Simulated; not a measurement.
# 1T-ZrS2 bilayer (AB) in a perpendicular field

What dipole does a perpendicular field induce in the 1T-ZrS2 bilayer (AB), and does the gap follow? A positive field points along +c.

Calculated with an electronic-structure code; plane-wave DFT, PBEsol-D3(BJ), built-in PAW, in the first sound run; inputs show where later runs differ.

### 1. The starting structure

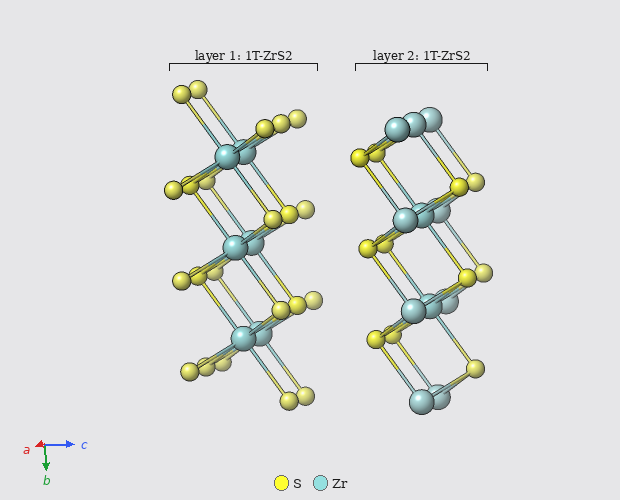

Start, viewed from the side, with the c axis across the page; sulfur yellow, zirconium light teal. 1×2×1 cells are drawn. Some periodic images of atoms are drawn too.

The cell holds 6 atoms: 4 S and 2 Zr. Cell: a = 3.680 Å, b = 3.680 Å, c = 27.302 Å, α = 90.0°, β = 90.0°, γ = 120.0°. Regions: layer 1: 1T-ZrS2, 3 atoms (2 S and 1 Zr); layer 2: 1T-ZrS2, 3 atoms (2 S and 1 Zr). Vacuum lies along c.

Structure file:

```cif
data_structure
_symmetry_space_group_name_H-M 'P 1'
_symmetry_Int_Tables_number 1
_cell_length_a 3.6800
_cell_length_b 3.6800
_cell_length_c 27.3016
_cell_angle_alpha 90.000
_cell_angle_beta 90.000
_cell_angle_gamma 120.000
_cell_volume 320.19
loop_
_atom_site_label
_atom_site_type_symbol
_atom_site_fract_x
_atom_site_fract_y
_atom_site_fract_z
_atom_site_occupancy
S1 S 0.66667 0.33333 0.32965 1
Zr2 Zr 0.00000 0.00000 0.38735 1
S3 S 0.33333 0.66667 0.44506 1
S4 S 0.00000 0.00000 0.55494 1
Zr5 Zr 0.33333 0.66667 0.61265 1
S6 S 0.66667 0.33333 0.67035 1
```

### 2. Relaxation

The starting cell is a guess, so the in-plane lattice and the atoms are relaxed first, with the slab cut off from its images along the normal. The program lengthens the vector along the normal by itself, so c and the volume that it reports differ from the typed ones.

input.yaml reads:

```yaml
crystal:
  lattice:
    - [3.68, 0.0, 0.0]
    - [-1.84, 3.1869734859, 0.0]
    - [0.0, 0.0, 27.3016082603]
  atoms:
    - { symbol: S, position: [0.6666666667, 0.3333333333, 0.3296509097] }
    - { symbol: Zr, position: [0.0, 0.0, 0.3873545457] }
    - { symbol: S, position: [0.3333333333, 0.6666666667, 0.4450581817] }
    - { symbol: S, position: [0.0, 0.0, 0.5549418183] }
    - { symbol: Zr, position: [0.3333333333, 0.6666666667, 0.6126454543] }
    - { symbol: S, position: [0.6666666667, 0.3333333333, 0.6703490903] }
  periodic: [true, true, false]
kpoints:
  mp_grid: { grid: [12, 12, 1] }
hamiltonian:
  xc: pbesol
  dispersion: d3bj
scf:
  occupations: { method: fermi_dirac, width: 0.05 }
  convergence: { dr2_threshold: 1.0e-09 }
relax:
  f_tol: 0.004
  max_steps: 90
  cell: {}
output:
  write_potential: true
  write_density: true
  volumetric_format: npy
```

On the command line:

```
> dft run input.yaml --threads 4 --pin off --max-ram 6144MiB --backend cpu --events-out ev --progress --plain --runs-dir out
```

Numbers of over 12 decimals in the logs are rounded to 6 here.

Log:

```text
Warning: crystal.periodic: the lattice vector that does not repeat stood 0.000° off the slab's normal, 27.302 Å along it as the deck builds it. The run solves the slab on a vector along the normal, 42.403 Å long, with every atom where it was (on the deck's vector they left 18.00 Å outside them, and the widest stretch free of ions among them is 3.00 Å). A fractional position that the run reports is one of the run's ce [...]
Warning: relax.cell: scf.convergence.dr2_threshold = 1e-9 eV is looser than the 1.61051307942e-10 eV advised for a relaxation that steers and ends on the stress (1e-10 eV for each atom of the cell: 6, times the square of relax.cell.stress_2d_tol = 0.05 N/m over 19.3 Å (the atoms' height at the walk's start and 5 Å past either face), 2.590e-2 GPa, over a crystal's default 0.05). What an SCF threshold leaves in a stress goes as its square root, and in the free energy as the threshold itself, and one threshold admits the most on a small cell: [figures from the program's tests cut] Set scf.convergence.dr2_threshold to 1.61051307942e-10 eV or tighter. [rest of the remark cut]
crystal.periodic: the lattice vector that does not repeat stood 0.000° off the slab's normal, 27.302 Å along it as the deck builds it. The run solves the slab on a vector along the normal, 42.403 Å long, with every atom where it was (on the deck's vector they left 18.00 Å outside them, and the widest stretch free of ions among them is 3.00 Å). A fractional position that the run reports is one of the run's cell, which [...]
Engine: dft, aarch64-unknown-linux-gnu
Pseudopotentials: kind: paw
Pseudopotential: S, paw, valence charge 6, recommended cutoff 420 eV (normal), S.paw
Pseudopotential: Zr, paw, valence charge 12, recommended cutoff 420 eV (normal), Zr.paw
Functional definition: PBEsol
  exchange = pbesol_x
  correlation = pbesol_c
Crystal: 6 atoms, lattice volume = 497.308 Å³
Basis set: ecut = 420 eV, 9717 PW (Γ), exchange–correlation on 50×50×576 points (8 copies of the dense FFT grid, shifted against one another)
Bands: 30, of which v1, the nominal top of the filled ones, is band 24 counted from 1 (23 counted from 0)
Symmetry: 12 space group operations
Space group: P-3m1 (ITA 164), of the structure as read, at distance tolerance 7.9e-5 Å
k-points: 19 of 144
Non-local potential: S, projectors of the file, l = 0: 2, l = 1: 2, l = 2: 2
Non-local potential: Zr, projectors of the file, l = 0: 3, l = 1: 2, l = 2: 2, l = 3: 2
PAW form: soft (Blöchl's): semilocal exchange-correlation on the pseudo side does not see the compensation charge
PAW frozen core: S, regenerated for the run's functional, and the local potential with it (the file was generated under x = pbe(κ = 0.804, μ = 0.219515), c = pbe(β = 0.066725))
PAW frozen core: Zr, regenerated for the run's functional, and the local potential with it (the file was generated under x = pbe(κ = 0.804, μ = 0.219515), c = pbe(β = 0.066725))
PAW one-centre angular grid: S, 110 points (default); XC on 64 Gauss nodes
PAW one-centre angular grid: Zr, 590 points (default); XC on 64 Gauss nodes
Initial density: superposition of atomic densities (neutral atoms: chi_scale 0, normalization atom), corrected by the library's trained network
Initial wavefunctions: pseudopotential atomic-orbital guess
Functional: x = pbesol(κ = 0.804, μ = 0.123457), c = pbesol(β = 0.046)
SCF iter   1: F=—  HF=-11807.223607 eV  |F-HF|=—  |Δ(HF+E_count)|=         —  Δρ=2.73e-3  dr2=8.49e-2  ethr=1.77e-3  ⟨swp⟩=10.2  Hψ=3593  notcnv=0
preconditioner: auto → Resta (q_TF=auto, 1.848 Å⁻¹)  ε∞=2.9  [insulator: Δε(μ)=0.517 eV  Ē_g=6.787 eV  σ=0.050 eV  W_gap=0.99  n_scr=24 (ndim 8)  ℏωp=9.4 eV  f_vac=0.696  D(μ)=0.01/eV (n_scr^D=0)  ε∞_Penn≈2.9  vacuum switching on, ρ_ref=3.3e-3 e/Å³]
SCF iter   2: F=—  HF=-11807.213008 eV  |F-HF|=—  |Δ(HF+E_count)|=   1.06e-2  Δρ=1.28e-3  dr2=2.50e-2  ethr=1.77e-4  ⟨swp⟩=3.6  Hψ=1395  notcnv=0  defer=6
SCF iter   3: F=—  HF=-11807.209266 eV  |F-HF|=—  |Δ(HF+E_count)|=   3.74e-3  Δρ=5.73e-4  dr2=2.08e-3  ethr=5.21e-5  ⟨swp⟩=2.6  Hψ=971  notcnv=0  defer=6
SCF iter   4: F=—  HF=-11807.209806 eV  |F-HF|=—  |Δ(HF+E_count)|=   5.40e-4  Δρ=3.04e-4  dr2=2.78e-3  ethr=4.34e-6  ⟨swp⟩=3.5  Hψ=1260  notcnv=0  defer=6
SCF iter   5: F=—  HF=-11807.209630 eV  |F-HF|=—  |Δ(HF+E_count)|=   1.76e-4  Δρ=8.37e-5  dr2=3.38e-5  ethr=4.34e-6  ⟨swp⟩=2.2  Hψ=737  notcnv=0  defer=6
SCF iter   6: F=—  HF=-11807.209643 eV  |F-HF|=—  |Δ(HF+E_count)|=   1.38e-5  Δρ=2.62e-5  dr2=4.83e-6  ethr=7.04e-8  ⟨swp⟩=3.4  Hψ=1321  notcnv=0  defer=6
SCF iter   7: F=—  HF=-11807.209649 eV  |F-HF|=—  |Δ(HF+E_count)|=   5.25e-6  Δρ=9.80e-6  dr2=4.98e-7  ethr=1.01e-8  ⟨swp⟩=2.9  Hψ=1143  notcnv=0  defer=6
SCF iter   8: F=—  HF=-11807.209810 eV  |F-HF|=—  |Δ(HF+E_count)|=   1.62e-4  Δρ=2.74e-6  dr2=3.91e-8  ethr=1.04e-9  ⟨swp⟩=2.8  Hψ=1153  notcnv=0  defer=6
SCF iter   9: F=—  HF=-11807.209810 eV  |F-HF|=—  |Δ(HF+E_count)|=   4.64e-9  Δρ=8.75e-7  dr2=3.46e-9  ethr=8.14e-11  ⟨swp⟩=3.3  Hψ=1345  notcnv=0  defer=5
SCF iter  10: F=-11807.209810 eV  HF=-11807.209810 eV  |F-HF|=2.44e-10  |Δ(HF+E_count)|=   1.43e-9  Δρ=1.36e-7  dr2=1.22e-10  ethr=2.08e-12  ⟨swp⟩=11.4  Hψ=4507  notcnv=0
SCF 1 converged in 10 iterations: F = -11807.209810 eV  dr2 = 1.22e-10
  greatest PAW one-centre occupation: 0.996 electrons in one spin orbital (limit 2), on the Zr atom at site 4 (counted from 0), in its partial waves of l = 0
relax step   1: F+E_penalty+E_count = -11807.20981045 eV  Δ(F+E_penalty+E_count) = +0.000e0 eV  max|allowed force component| = 1.575e0 eV/Å  Δτ_max = 0.0000 Å  P = -10.729 N/m  Ω = 497.308 Å³  fix = [c, alpha, beta]  reactions: c +0.000 N/m  (10 SCF iters, accepted)
Crystal: 6 atoms, lattice volume = 484.124 Å³
Basis set: ecut = 420 eV, 9321 PW (Γ), exchange–correlation on 50×50×576 points (8 copies of the dense FFT grid, shifted against one another)
Initial density: handed on by an earlier stage of this run
Initial wavefunctions: those handed on with the density
iter 1 solved again at ethr=1.39e-3 eV; its pass at ethr=3.10e-3 eV (dr2=6.69e-1 eV) is discarded
SCF iter   1: F=—  HF=-11807.838604 eV  |F-HF|=—  |Δ(HF+E_count)|=         —  Δρ=6.18e-3  dr2=7.63e-1  ethr=1.39e-3  ⟨swp⟩=2.0  Hψ=4196  notcnv=0
preconditioner: auto → Resta (q_TF=auto, 1.856 Å⁻¹)  ε∞=2.8  [insulator: Δε(μ)=0.997 eV  Ē_g=7.197 eV  σ=0.050 eV  W_gap=1.00  n_scr=24 (ndim 8)  ℏωp=9.5 eV  f_vac=0.705  D(μ)=0.00/eV (n_scr^D=0)  ε∞_Penn≈2.8  vacuum switching on, ρ_ref=3.8e-3 e/Å³]
[...]
SCF iter   2: F=—  HF=-11807.778477 eV  |F-HF|=—  |Δ(HF+E_count)|=   9.75e-3  Δρ=2.13e-3  dr2=8.90e-2  ethr=2.81e-4  ⟨swp⟩=2.9  Hψ=978  notcnv=0
SCF iter   3: F=—  HF=-11807.769489 eV  |F-HF|=—  |Δ(HF+E_count)|=   8.99e-3  Δρ=1.60e-3  dr2=1.19e-2  ethr=1.85e-4  ⟨swp⟩=2.8  Hψ=951  notcnv=0  defer=2
SCF iter   4: F=—  HF=-11807.768768 eV  |F-HF|=—  |Δ(HF+E_count)|=   7.22e-4  Δρ=5.23e-4  dr2=1.86e-3  ethr=2.48e-5  ⟨swp⟩=2.7  Hψ=1052  notcnv=0  defer=2
SCF iter   5: F=—  HF=-11807.768576 eV  |F-HF|=—  |Δ(HF+E_count)|=   1.91e-4  Δρ=1.75e-4  dr2=9.14e-5  ethr=3.88e-6  ⟨swp⟩=2.8  Hψ=1029  notcnv=0  defer=2
SCF iter   6: F=—  HF=-11807.768604 eV  |F-HF|=—  |Δ(HF+E_count)|=   2.73e-5  Δρ=5.78e-5  dr2=2.35e-5  ethr=1.90e-7  ⟨swp⟩=2.9  Hψ=1191  notcnv=0  defer=2
SCF iter   7: F=—  HF=-11807.768594 eV  |F-HF|=—  |Δ(HF+E_count)|=   9.89e-6  Δρ=1.19e-5  dr2=1.09e-6  ethr=4.89e-8  ⟨swp⟩=2.9  Hψ=1125  notcnv=0  defer=2
SCF iter   8: F=—  HF=-11807.768751 eV  |F-HF|=—  |Δ(HF+E_count)|=   1.57e-4  Δρ=2.48e-6  dr2=8.78e-8  ethr=2.27e-9  ⟨swp⟩=3.5  Hψ=1360  notcnv=0  defer=2
SCF iter   9: F=—  HF=-11807.768751 eV  |F-HF|=—  |Δ(HF+E_count)|=   4.59e-8  Δρ=1.33e-6  dr2=1.73e-8  ethr=1.83e-10  ⟨swp⟩=3.3  Hψ=1133  notcnv=0  defer=2
SCF iter  10: F=-11807.768751 eV  HF=-11807.768751 eV  |F-HF|=5.09e-11  |Δ(HF+E_count)|=  4.24e-10  Δρ=1.63e-7  dr2=1.64e-10  ethr=2.08e-12  ⟨swp⟩=11.1  Hψ=5563  notcnv=0
SCF 3 converged in 10 iterations: F = -11807.768751 eV  dr2 = 1.64e-10
relax step   3: F+E_penalty+E_count = -11807.76875100 eV  Δ(F+E_penalty+E_count) = -9.795e-2 eV  max|allowed force component| = 3.588e-1 eV/Å  Δτ_max = 0.1310 Å  P = +0.078 N/m  Ω = 481.409 Å³  energy of the carried Pulay correction = +3.329e-4 eV  fix = [c, alpha, beta]  reactions: c +0.000 N/m  (10 SCF iters, accepted)
[...]
relax step   4: F+E_penalty+E_count = -11807.80344104 eV  Δ(F+E_penalty+E_count) = -3.469e-2 eV  max|allowed force component| = 8.292e-2 eV/Å  Δτ_max = 0.1933 Å  P = +0.161 N/m  Ω = 474.221 Å³  energy of the carried Pulay correction = +4.870e-4 eV  fix = [c, alpha, beta]  reactions: c +0.000 N/m  (12 SCF iters, accepted)
[...]
relax step   5: F+E_penalty+E_count = -11807.80646888 eV  Δ(F+E_penalty+E_count) = -3.028e-3 eV  max|allowed force component| = 3.258e-2 eV/Å  Δτ_max = 0.0276 Å  P = +0.024 N/m  Ω = 475.077 Å³  energy of the carried Pulay correction = +4.686e-4 eV  fix = [c, alpha, beta]  reactions: c +0.000 N/m  (9 SCF iters, accepted)
[...]
relax step   6: F+E_penalty+E_count = -11807.80698062 eV  Δ(F+E_penalty+E_count) = -5.117e-4 eV  max|allowed force component| = 2.263e-3 eV/Å  Δτ_max = 0.0180 Å  P = +0.005 N/m  Ω = 475.466 Å³  energy of the carried Pulay correction = +4.602e-4 eV  fix = [c, alpha, beta]  reactions: c +0.000 N/m  (9 SCF iters, accepted)
Initial wavefunctions: pseudopotential atomic-orbital guess (no wavefunctions were taken with the density)
iter 1 solved again at ethr=1.05e-7 eV; its pass at ethr=3.10e-3 eV (dr2=5.03e-5 eV) is discarded
SCF iter   1: F=—  HF=-11807.806314 eV  |F-HF|=—  |Δ(HF+E_count)|=         —  Δρ=1.70e-5  dr2=1.55e-7  ethr=1.05e-7  ⟨swp⟩=6.2  Hψ=6590  notcnv=0
preconditioner: auto → Resta (q_TF=auto, 1.862 Å⁻¹)  ε∞=2.7  [insulator: Δε(μ)=0.706 eV  Ē_g=7.340 eV  σ=0.050 eV  W_gap=1.00  n_scr=24 (ndim 8)  ℏωp=9.6 eV  f_vac=0.711  D(μ)=0.00/eV (n_scr^D=0)  ε∞_Penn≈2.7  vacuum switching on, ρ_ref=3.9e-3 e/Å³]
SCF iter   2: F=—  HF=-11807.806487 eV  |F-HF|=—  |Δ(HF+E_count)|=   1.72e-4  Δρ=8.67e-6  dr2=3.99e-8  ethr=3.24e-10  ⟨swp⟩=3.8  Hψ=1557  notcnv=0
SCF iter   3: F=—  HF=-11807.806487 eV  |F-HF|=—  |Δ(HF+E_count)|=   9.46e-8  Δρ=1.65e-6  dr2=3.06e-8  ethr=8.32e-11  ⟨swp⟩=2.8  Hψ=1122  notcnv=0
SCF iter   4: F=-11807.806487 eV  HF=-11807.806487 eV  |F-HF|=1.11e-10  |Δ(HF+E_count)|=   4.08e-9  Δρ=3.26e-7  dr2=1.98e-10  ethr=2.08e-12  ⟨swp⟩=15.1  Hψ=5861  notcnv=0
SCF 7 converged in 4 iterations: F = -11807.806487 eV  dr2 = 1.98e-10
relax step   7: F+E_penalty+E_count = -11807.80648681 eV  Δ(F+E_penalty+E_count) = +4.938e-4 eV  max|allowed force component| = 2.443e-3 eV/Å  Δτ_max = 0.0000 Å  P = +0.005 N/m  Ω = 475.466 Å³  fix = [c, alpha, beta]  reactions: c +0.000 N/m  stress off target by 4.95e-3 N/m on what of the cell is left free  SCF on the basis re-selected at this cell (its energy is not comparable with the rows above)  (4 SCF iters)
basis re-selected at this cell: Δ(F+E_penalty+E_count) = +4.938e-4 eV, ΔP = -0.000 N/m vs the last step (what re-selecting the basis moved, of the pressure what is left beyond the Pulay correction that the steps carried, after the strain that the cell walked since its last selection, with what the two solves' SCF thresholds leave and, on support functions, any second-order correction that the steps lacked; it is no m [...]
SCF converged after 4 iterations
Free energy (F): -11807.806487 eV
Harris-Foulkes:  -11807.806487 eV  (|F-HF|=1.11e-10)
Internal energy: -11807.806451 eV  (E = F + TS)
E sigma→0 (E₀):  -11807.806469 eV
Entropy (-TS):   -0.000035 eV (-0.006 meV/atom)
Fermi energy:    -5.948330 eV
--- Per-component energies (eV) ---
  E_band       = -968.775593
  E_kinetic    = 1096.238473
  E_local      = -133477.934194  (includes V_loc(G=0)·N_el)
  E_nonlocal   = 273.576259
  E_hartree    = 66027.006866
  E_xc         = -708.022045
  E_vxc        = -733.374839  (∫ρ·V_xc dr)
  E_paw        = -8135.600830  (= ΣΔE_a)
  E_vpaw       = -181.297309  (= ΣTr[D̂ρ^β])
  E_aug_tail   = 0.000050  (compensation charges beyond the density's cutoff)
  E_ewald      = 63117.948738
  E_disp       = -1.599007  (pairwise vdW)
  E_core_change = 0.579238  (= ΣΔE_core)
  E_smearing   = -0.000035  (= −TS)
  E_closure    = -0.000000  (closes the sum)
  Σ components = -11807.806487   (vs F -11807.806487, Δ=0.00e0)
--- Forces (eV/Å), atoms counted from 1 ---
  atom   1  S     -0.00000000     0.00000000    -0.00240211
  atom   2  Zr     0.00000000    -0.00000000    -0.00002285
  atom   3  S      0.00000000    -0.00000000     0.00244263
  atom   4  S      0.00000000     0.00000000    -0.00244263
  atom   5  Zr    -0.00000000     0.00000000     0.00002285
  atom   6  S      0.00000000    -0.00000000     0.00240211
  max |Σ_I F_I| component: 8.67e-19 eV/Å
--- 2D stress c σ (N/m, compression-positive) ---
        0.004951       0.000000       0.000000
        0.000000       0.004951      -0.000000
        0.000000      -0.000000       0.000000
  P = ½ c Tr σ = 0.0050 N/m
--- Band table (eV; the first three rows and the last of 19) ---
  k-point 0: bands = [... 20 lower, -6.4003, -6.4003, -6.2841, -6.2841, -4.7215, -4.7215, -4.6999, -4.6999, ... 2 higher]
  k-point 1: bands = [... 20 lower, -6.7893, -6.6298, -6.5635, -6.5050, -4.6721, -4.6086, -4.4645, -4.4108, ... 2 higher]
  k-point 2: bands = [... 20 lower, -7.0758, -7.0259, -6.8911, -6.5262, -4.8137, -4.6498, -3.9573, -3.8823, ... 2 higher]
  k-point 18: bands = [... 20 lower, -8.3021, -8.2797, -7.7369, -7.7369, -3.8911, -3.8911, -3.2933, -3.1498, ... 2 higher]
  the weakly bound empty levels are not read free of the cell's end (no_gap_told)
--- Relaxed structure (6 steps of the walk, 6 accepted, 1 SCFs on fresh bases) ---
  F+E_penalty+E_count = -11807.80648681 eV   max|allowed force component| = 2.443e-3 eV/Å   (the final SCF, on the basis selected at the relaxed cell)
  cell:  # Å, volume = 475.4661 Å³
    - [3.598281, 0.0, 0]
    - [-1.799140, 3.116203, 0]
    - [0, 0, 42.403217]
  atoms:
    - { symbol: S, position: [0.666667, 0.333333, 0.220222] }
    - { symbol: Zr, position: [0, 0, 0.254643] }
    - { symbol: S, position: [0.333333, 0.666667, 0.288976] }
    - { symbol: S, position: [0, 0, 0.354881] }
    - { symbol: Zr, position: [0.333333, 0.666667, 0.389214] }
    - { symbol: S, position: [0.666667, 0.333333, 0.423635] }
```

It took 83 s on 4 threads of Arm Neoverse N1, shared host; peak memory 0.99 GiB.

Step by step:

```csv
step,energy less that of the first step (eV),largest force component (eV/Å),volume (Å³)
1,0.0000,1.5750,497.31
2,-0.4610,0.7439,484.12
3,-0.5589,0.3588,481.41
4,-0.5936,0.0829,474.22
5,-0.5967,0.0326,475.08
6,-0.5972,0.0023,475.47
7*,-0.5967,0.0024,475.47
```

Relaxation steps marked * repeat the geometry before them on a plane-wave basis chosen anew for their cell, so energy and pressure can jump there.

Forces are held to the 12 operations that the run works with; a distortion that breaks them can't arise in this run.

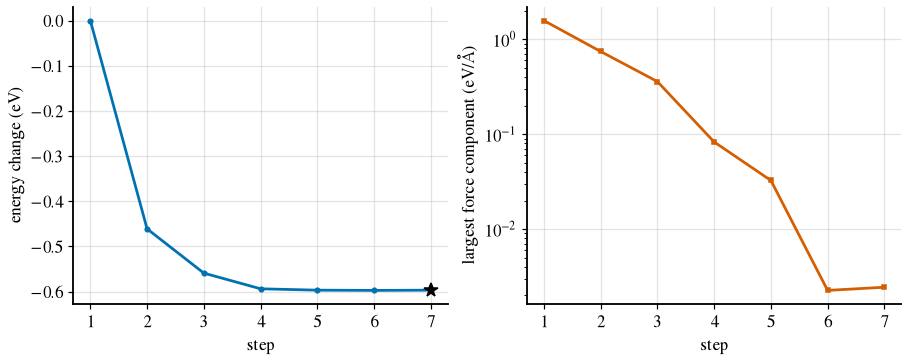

Energy and largest force along the relaxation. Stars mark steps on a basis chosen anew.

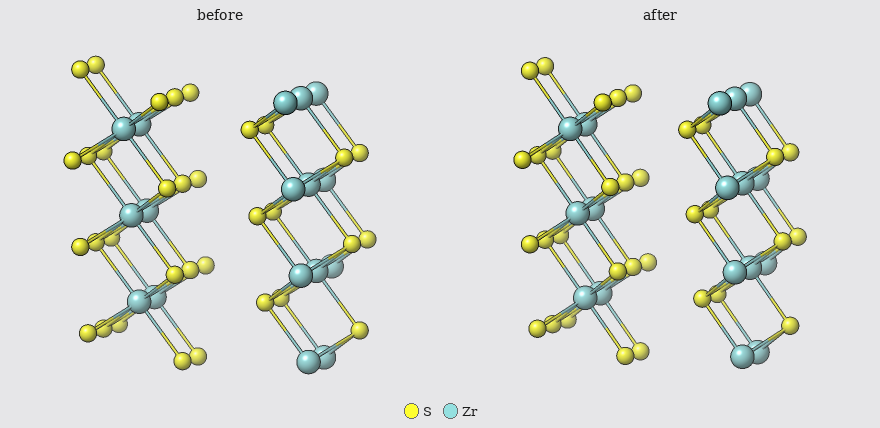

The structure before and after the relaxation, drawn at the same scale.

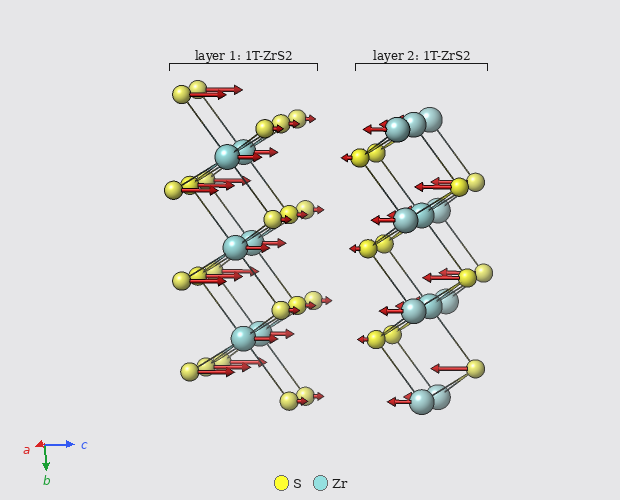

Displacements in the relaxation, exaggerated, measured against the changing cell; the longest in the cell stands for 0.34 Å. 1×2×1 cells are drawn. Some periodic images of atoms are drawn too.

```
cell as run  before  after  change
      a (Å)   3.680  3.598  -2.2 %
      b (Å)   3.680  3.598  -2.2 %
```

The atoms that moved most (Å, along periodic axes as changes of fractional coordinates times the final cell, across vacuum about the mean position):

```
atom     dx     dy      dz  length
  S1  0.000  0.000   0.338   0.338
  S6  0.000  0.000  -0.338   0.338
 Zr2  0.000  0.000   0.222   0.222
 Zr5  0.000  0.000  -0.222   0.222
  S4  0.000  0.000  -0.103   0.103
  S3  0.000  0.000   0.103   0.103
```

Final coordinates:

```xyz
6
Lattice="3.5983 0.0000 0.0000 -1.7991 3.1162 0.0000 0.0000 0.0000 42.4032" Properties=species:S:1:pos:R:3
S     1.7991    1.0387    9.3381
Zr    0.0000    0.0000   10.7977
S     0.0000    2.0775   12.2535
S     0.0000    0.0000   15.0481
Zr    0.0000    2.0775   16.5039
S     1.7991    1.0387   17.9635
```

The lattice constant a goes from 3.680 to 3.598 Å.

(Continued in part 2 of 4.)

[Logs are printed without paths, hosts, clocks, repeated set-up lines and the standing remarks that a program may print on its own settings, such as how far it seeks lower states.]

[Hosts, paths, dates, database ids (printed as entryN), source tags and the programs' standing remarks are cut or masked in the printed files.]

[Maps of the electrostatic potential energy from the program leave out the sawtooth potential of an applied field or a dipole correction, so their vacuum need not be flat; planar profiles and work functions include it.]
